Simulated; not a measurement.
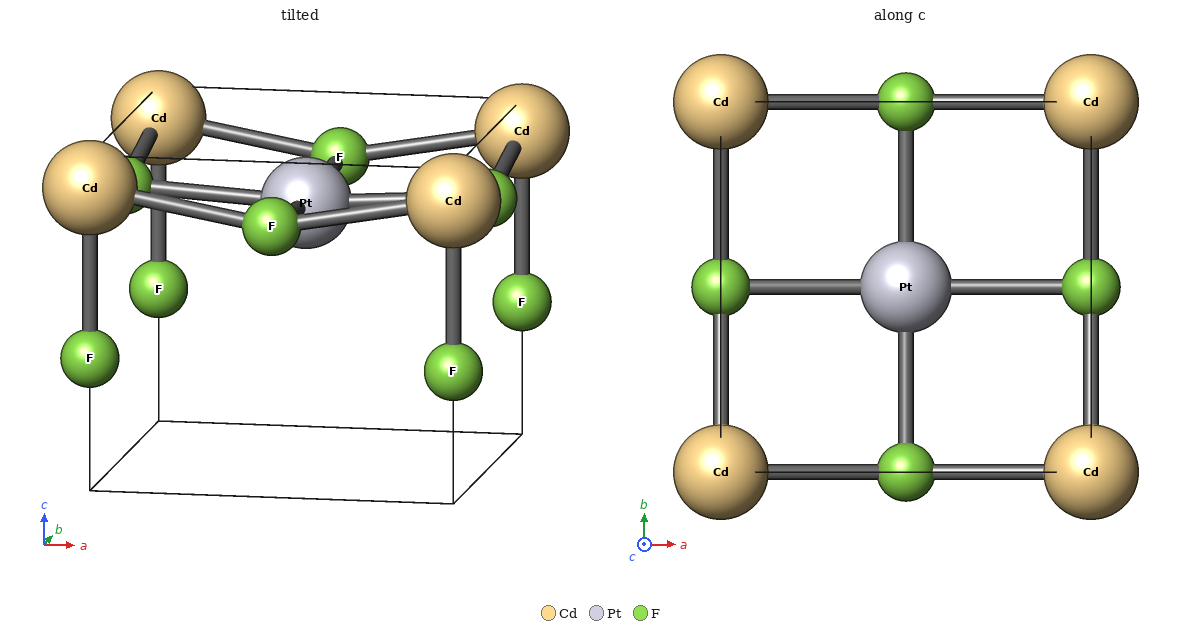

The figure gives a ball-and-stick picture of the atoms, viewed slightly off an axis and along the c axis. The conventional unit cell is drawn as a box. Cell: a = 4.59 Å, b = 4.59 Å, c = 4.24 Å, α = 90.00°, β = 90.00°, γ = 90.00°.

The cell started as a structure type filled with these elements by a generator (whether the compound takes this form wasn't checked). Earlier steps of the study may have refined or changed the cell and positions. It was run through an electronic-structure code as a DFT input.

> State composition, symmetry and coordination.

Chemical formula CdPtF$_{3}$. It is primitive tetragonal, space group P4mm (No. 99). Cell content 1 Cd, 1 Pt, 3 F; Z = 1. The coordination shell of Cd holds six F in a distorted octahedral arrangement at about 2.1 to 2.3 Å. Pt is coordinated by four F in a distorted square planar arrangement at about 2.3 Å. F takes two kinds of site: 2c with two Cd and two Pt in a distorted square planar arrangement (about 2.3 Å to Cd, 2.3 Å to Pt); 1a with two Cd in a linear arrangement at about 2.1 to 2.2 Å. The bonds build a three-dimensional framework.

Level of theory: DFT PBE, scalar-relativistic, plane waves, PAW. Settings were a cutoff energy of 420 eV, Brillouin-zone sampling on an 8×8×10 mesh, Gaussian smearing of 0.1 eV, no spin polarisation.

> How large a gap does the method give, if there is one?

A metal: bands cross the Fermi level.

> What are the atomic charges by Bader's partition?

Cd +1.44 e; Pt +0.58 e; F -0.72 to -0.65 e.

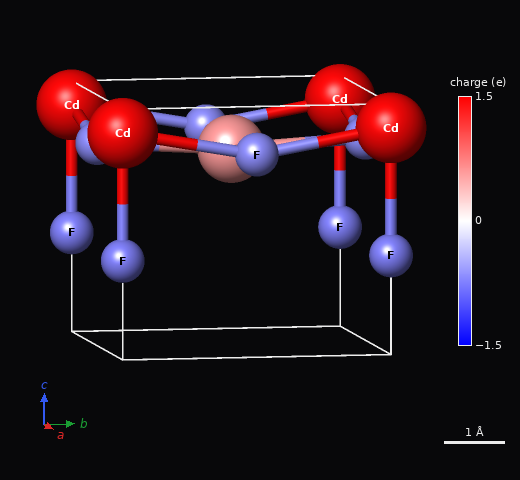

The atoms coloured by those charges. The run's cell of 5 atoms is drawn.

> Does this geometry sit at a stationary point of the energy?

Yes. All forces vanish to within 0.01 eV/Å. The pressure is 0.0 GPa, close to zero.

Run time: the PBE single point behind this (5 atoms in its input) took 80 s on one thread of Intel Xeon 6975P-C (Granite Rapids), with a peak memory of 0.69 GiB. The command was `dft run input.yaml --threads 1 --pin off --max-ram 2560MiB --backend cpu --events-out ev --progress --plain --runs-dir out`. The host was shared with other jobs. The program was a development build.
